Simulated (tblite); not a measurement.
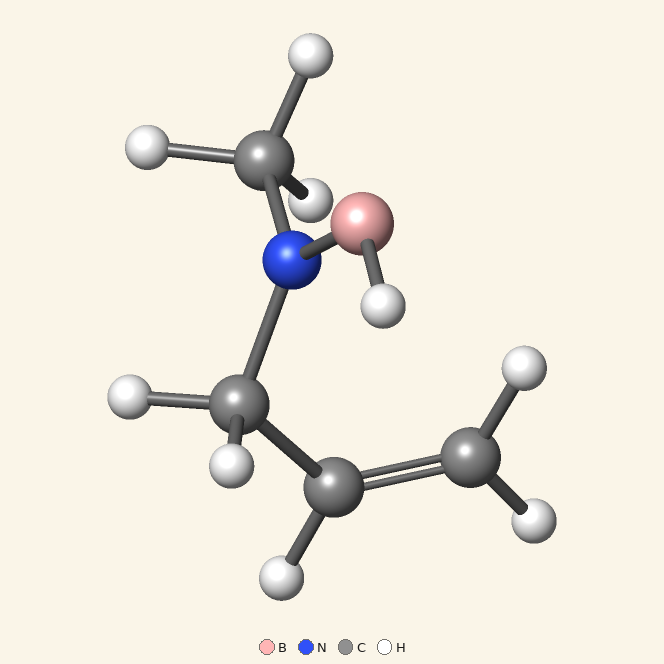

Figure made from data computed with tblite.

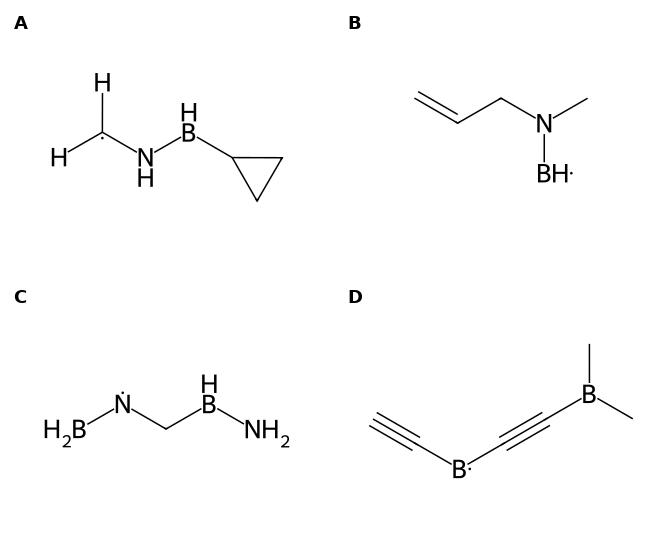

**Which structural formula matches the 3D model?**

B, `[BH]N(C)CC=C`.

Time and hardware: 4 timed runs behind this (inputs of 12 to 15 atoms) needed 0.2 to 0.42 s of wall time each, on one thread of Arm Neoverse V1 or Arm Neoverse V2. The hosts were shared, so the times are rough.
